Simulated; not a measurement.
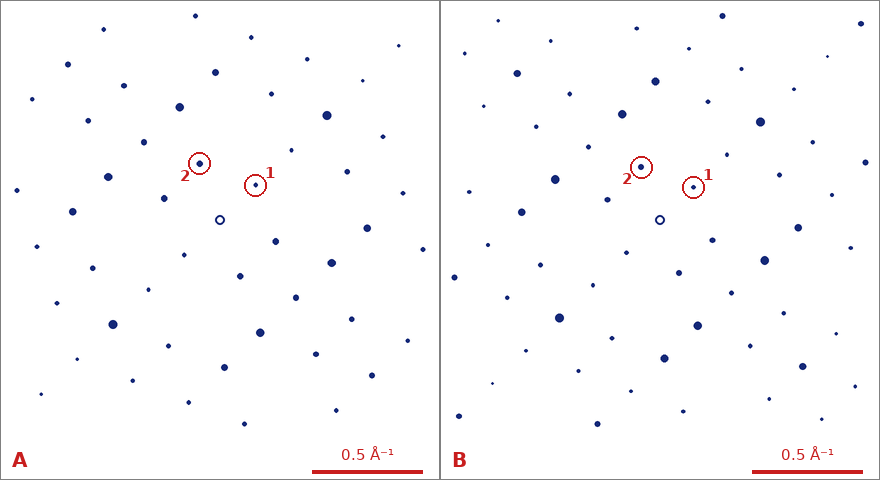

Kinematic electron diffraction patterns (120 kV, B = 0.5 Å², same scale) along [101] of the run's own cell, for the start and the end of one relaxation of SiSn2 with DFT, PAW plane waves, pbe. k mesh 7×7×5. The start is a generated model structure, and the relaxation ends in the nearest stationary point of its symmetry, not necessarily the ground state. Spot 1 is 0 -1 0 and spot 2 is 1 0 -1 in both.

Start structure:

```
CELL_PARAMETERS angstrom
2.70303 4.68179 0.00000
-2.70303 4.68179 0.00000
0.00000 0.00000 7.03957
ATOMIC_POSITIONS crystal
Si 0.33330 0.33340 0.27600
Si 0.66660 0.66670 0.77600
Sn 0.00000 0.00000 0.02800
Sn 0.00000 0.00000 0.52800
Sn 0.33330 0.33340 0.79600
Sn 0.66660 0.66670 0.29600
```

Question: Which pattern belongs to the start structure, and which to the relaxed one?

Answer: B is the start: its cell gives d(1) = 4.682 Å, d(2) = 3.898 Å and an angle of 65.4°. A is the relaxed structure, with d(1) = 4.389 Å (-6.3 %), d(2) = 3.663 Å (-6.0 %) and 65.3°.

Question: Name reflections whose intensity changes strongly on relaxation.

Answer: 2 1 -2 goes from 6.9 to 22 % of the strongest spot; 3 1 -3 goes from 5 to 12 % of the strongest spot.

Question: Summarise the relaxation behind the change.

Answer: The volume changed by -17.0 % to 24.65 Å³ an atom; with the mean shift removed, the atoms moved by up to 0.40 Å relative to the cell; the space group stayed P6_3mc (No. 186); the free energy fell by 210 meV an atom. Relaxed cell: a = 5.068 Å, b = 5.068 Å, c = 6.649 Å, α = 90.00°, β = 90.00°, γ = 60.00°.

Run time: the run behind this (6 atoms in its input) took 1.7 min on 2 threads of Arm Neoverse V1, with a peak memory of 0.48 GiB. The command was `dft run input.yaml --threads 2 --pin off --max-ram 2560MiB --backend cpu --events-out ev --progress --plain --runs-dir out`. The host was shared, so the time is rough. The program was a development build.
